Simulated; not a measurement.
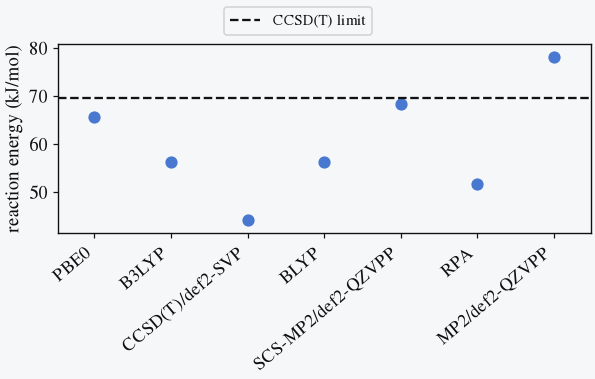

Electronic reaction energy of SiH₂IF (F[SiH2]I) + H₂ ([H][H]) → SiH₃F (F[SiH3]) + HI (I) (SMILES in brackets) at several levels (functionals in def2-TZVPP unless a basis is named), isolated molecules at PBE0-D4 triple-zeta geometries, minima by their frequencies, no zero-point or thermal terms. The line is frozen-core CCSD(T) at the basis limit (MP2 extrapolated from triple and quadruple zeta, plus CCSD(T) less MP2 in a smaller set). RPA holds a correlation term that converges slowly with the basis, so part of the distance to the limit is basis error. The distance of CCSD(T)/def2-SVP, SCS-MP2/def2-QZVPP and MP2/def2-QZVPP to the limit includes basis error. Core potentials past Kr. The limit lies 10.5 kJ/mol from CCSD(T)/def2-TZVPP, so the line itself is uncertain by a part of that.

Which level comes closest to the line (CCSD(T) limit), and which misses most?

Answer. Closest SCS-MP2/def2-QZVPP (68.3 kJ/mol), against 69.6 kJ/mol; farthest CCSD(T)/def2-SVP (44.1 kJ/mol).

What range do the values span, the line included?

Answer. From 44.1 kJ/mol (CCSD(T)/def2-SVP) to 78.1 kJ/mol (MP2/def2-QZVPP).

Note: outer-core shells are correlated without core-valence functions, which makes the correlated values less sure; spin-orbit coupling is left out, and with I it can shift these values.
